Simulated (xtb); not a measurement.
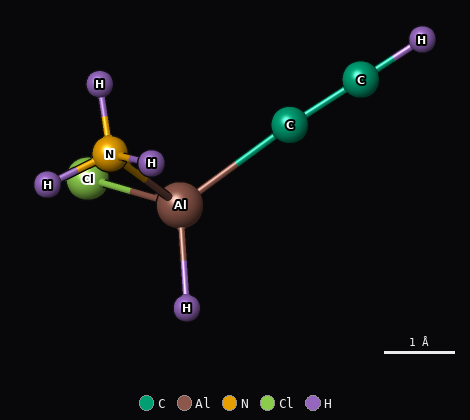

**Figure 1.** The structure (ball-and-stick view, seen at a tilt). Sticks mark near contacts.

## Run report: C₂H₅AlClN, frequency calculation (part 1 of 2)

The run: frequency calculation of C₂H₅AlClN, SMILES C#[C][AlH-]([NH3+])[Cl]. Method and program: GFN2-xTB (xtb 6.7.1).

The geometry was optimised with GFN2-xTB.

The program's output
```
* xtb version 6.7.1
   ID    Z sym.   atoms
    1    6 C      1, 2
    2   13 Al     3
    3    7 N      4
    4   17 Cl     5
    5    1 H      6-10

           -------------------------------------------------
          |                Calculation Setup                |
           -------------------------------------------------

          program call               : xtb --gfn 2 --hess -I xtb.inp -- input.xyz
          coordinate file            : input.xyz
          omp threads                :                     1

           -------------------------------------------------
          |                 G F N 2 - x T B                 |
           -------------------------------------------------

      * Hamiltonian:
        H0-scaling (s, p, d)           1.850000    2.230000    2.230000
        zeta-weighting                 0.500000
      * Dispersion:
        s8                             2.700000
        a1                             0.520000
        a2                             5.000000
        s9                             5.000000
      * Repulsion:
        kExp                           1.500000    1.000000
        rExp                           1.000000
      * Coulomb:
        alpha                          2.000000
        third order                    shell-resolved
        anisotropic                    true
        a3                             3.000000
        a5                             4.000000
        cn-shift                       1.200000
        cn-exp                         4.000000
        max-rad                        5.000000

          ...................................................
          :                      SETUP                      :
          :.................................................:
          :  # basis functions                  37          :
          :  # atomic orbitals                  35          :
          :  # shells                           17          :
          :  # electrons                        28          :
          :  max. iterations                   250          :
          :  Hamiltonian                  GFN2-xTB          :
          :  restarted?                      false          :
          :  GBSA solvation                  false          :
          :  PC potential                    false          :
          :  electronic temp.          300.0000000     K    :
          :  accuracy                    1.0000000          :
          :  -> integral cutoff          0.2500000E+02      :
          :  -> integral neglect         0.1000000E-07      :
          :  -> SCF convergence          0.1000000E-05 Eh   :
          :  -> wf. convergence          0.1000000E-03 e    :
          :  Broyden damping             0.4000000          :
          :  net charge                          0          :
          :  unpaired electrons                  0          :
          ...................................................

 iter      E             dE          RMSdq      gap      omega  full diag
   1    -15.4291296 -0.154291E+02  0.116E+01    4.99       0.0  T
   2    -15.5335918 -0.104462E+00  0.120E+01    5.08       1.0  T
   3    -15.5812608 -0.476690E-01  0.959E+00    5.34       1.0  T
   4    -15.2194199  0.361841E+00  0.605E+00    4.86       1.0  T
   5    -15.5877696 -0.368350E+00  0.969E-01    5.35       1.0  T
   6    -15.5906583 -0.288865E-02  0.886E-01    5.36       1.0  T
   7    -15.5910808 -0.422514E-03  0.224E-01    5.38       1.0  T
   8    -15.5910977 -0.168615E-04  0.123E-01    5.38       1.0  T
   9    -15.5911068 -0.917236E-05  0.410E-02    5.38       1.0  T
  10    -15.5911087 -0.189401E-05  0.203E-02    5.39       1.6  T
  11    -15.5911095 -0.716520E-06  0.175E-02    5.39       1.8  T
  12    -15.5911103 -0.798166E-06  0.452E-03    5.39       7.0  T
  13    -15.5911103 -0.103939E-07  0.277E-03    5.39      11.4  T
  14    -15.5911103 -0.242884E-07  0.596E-04    5.39      53.1  T
  15    -15.5911103 -0.647495E-09  0.361E-04    5.39      87.5  T

   *** convergence criteria satisfied after 15 iterations ***

         #    Occupation            Energy/Eh            Energy/eV
      -------------------------------------------------------------
         1        2.0000           -1.0208182             -27.7779
       ...           ...                  ...                  ...
         8        2.0000           -0.4518215             -12.2947
         9        2.0000           -0.4167079             -11.3392
        10        2.0000           -0.4154930             -11.3061
        11        2.0000           -0.4008099             -10.9066
        12        2.0000           -0.3927371             -10.6869
        13        2.0000           -0.3911903             -10.6448
        14        2.0000           -0.3801425             -10.3442 (HOMO)
        15                         -0.1822325              -4.9588 (LUMO)
        16                         -0.1740322              -4.7357
        17                         -0.1134304              -3.0866
        18                         -0.0783680              -2.1325
        19                         -0.0713774              -1.9423
       ...                                ...                  ...
        35                          1.2834475              34.9244
      -------------------------------------------------------------
                  HL-Gap            0.1979100 Eh            5.3854 eV
             Fermi-level           -0.2811875 Eh           -7.6515 eV

 SCC (total)                   0 d,  0 h,  0 min,  0.024 sec
 SCC setup                      ...        0 min,  0.000 sec (  0.858%)
 Dispersion                     ...        0 min,  0.000 sec (  0.378%)
 classical contributions        ...        0 min,  0.000 sec (  0.128%)
 integral evaluation            ...        0 min,  0.003 sec ( 12.369%)
 iterations                     ...        0 min,  0.014 sec ( 59.510%)
 molecular gradient             ...        0 min,  0.006 sec ( 25.684%)
 printout                       ...        0 min,  0.000 sec (  0.947%)

         :::::::::::::::::::::::::::::::::::::::::::::::::::::
         ::                     SUMMARY                     ::
         :::::::::::::::::::::::::::::::::::::::::::::::::::::
         :: total energy             -15.380295457683 Eh    ::
         :: gradient norm              0.000150795505 Eh/a0 ::
         :: HOMO-LUMO gap              5.385405500309 eV    ::
         ::.................................................::
         :: SCC energy               -15.591097072755 Eh    ::
         :: -> isotropic ES            0.052388272744 Eh    ::
         :: -> anisotropic ES          0.009586096524 Eh    ::
         :: -> anisotropic XC          0.007527695569 Eh    ::
         :: -> dispersion             -0.006003577347 Eh    ::
         :: repulsion energy           0.210801615072 Eh    ::
         :: add. restraining           0.000000000000 Eh    ::
         :: total charge              -0.000000000000 e     ::
         :::::::::::::::::::::::::::::::::::::::::::::::::::::

           -------------------------------------------------
          |                Numerical Hessian                |
           -------------------------------------------------
step length          :   0.00020
SCC accuracy         :   0.30000
Hessian scale factor :   1.00000
frozen atoms in %    :   0.00000    0
RMS gradient         :   0.00015
estimated CPU  time      0.01 min

writing file <hessian>.

 projected vibrational frequencies (cm⁻¹)
eigval :       -0.00    -0.00    -0.00    -0.00     0.00     0.00
eigval :       76.41    91.67   110.03   116.93   193.47   224.88
eigval :      337.37   379.65   386.08   479.35   565.17   587.77
eigval :      660.67   688.24   694.90  1216.25  1487.99  1491.18
eigval :     1788.74  2133.08  3306.33  3359.63  3375.26  3396.53
           -------------------------------------------------
          |                Property Printout                |
           -------------------------------------------------

    * Orbital Energies and Occupations

         #    Occupation            Energy/Eh            Energy/eV
      -------------------------------------------------------------
         1        2.0000           -1.0208176             -27.7779
         2        2.0000           -0.6726087             -18.3026
         3        2.0000           -0.5807212             -15.8022
         4        2.0000           -0.5796215             -15.7723
         5        2.0000           -0.5769070             -15.6984
         6        2.0000           -0.5250221             -14.2866
         7        2.0000           -0.4925491             -13.4029
         8        2.0000           -0.4518213             -12.2947
         9        2.0000           -0.4167071             -11.3392
        10        2.0000           -0.4154923             -11.3061
        11        2.0000           -0.4008095             -10.9066
        12        2.0000           -0.3927364             -10.6869
        13        2.0000           -0.3911896             -10.6448
        14        2.0000           -0.3801425             -10.3442 (HOMO)
        15                         -0.1822318              -4.9588 (LUMO)
        16                         -0.1740315              -4.7356
        17                         -0.1134296              -3.0866
        18                         -0.0783670              -2.1325
        19                         -0.0713771              -1.9423
        20                         -0.0235170              -0.6399
        21                          0.0149710               0.4074
        22                          0.0341419               0.9290
        23                          0.0522654               1.4222
        24                          0.0557810               1.5179
        25                          0.0630875               1.7167
       ...                                ...                  ...
        35                          1.2834482              34.9244
      -------------------------------------------------------------
                  HL-Gap            0.1979107 Eh            5.3854 eV
             Fermi-level           -0.2811871 Eh           -7.6515 eV

     #   Z          covCN         q      C6AA      α(0)
     1   6 C        1.911    -0.083    33.382     9.331
     2   6 C        1.821    -0.148    35.382     9.611
     3  13 Al       3.233     0.282    95.313    19.894
     4   7 N        3.320    -0.300    27.708     7.818
     5  17 Cl       0.769    -0.250   106.894    15.815
     6   1 H        0.928     0.046     2.376     2.410
     7   1 H        0.882    -0.170     8.827     4.651
     8   1 H        0.860     0.206     1.075     1.624
     9   1 H        0.860     0.211     1.051     1.606
    10   1 H        0.860     0.206     1.077     1.626

 Mol. C6AA /au·bohr⁶  :       1965.019402
 Mol. C8AA /au·bohr⁸  :      74866.014261
 Mol. α(0) /au        :         74.385578

Wiberg/Mayer (AO) data.
largest (>0.10) Wiberg bond orders for each atom

 ---------------------------------------------------------------------------
     #   Z sym  total        # sym  WBO       # sym  WBO       # sym  WBO
```

The xtb run behind this (10 atoms in its input) needed 0.83 s on one thread of Intel Xeon at 2.5 GHz (Skylake/Cascade Lake). The command was `xtb --gfn 2 --hess -I xtb.inp -- input.xyz | tee out.txt`. The host was shared with other jobs, which can slow a run.
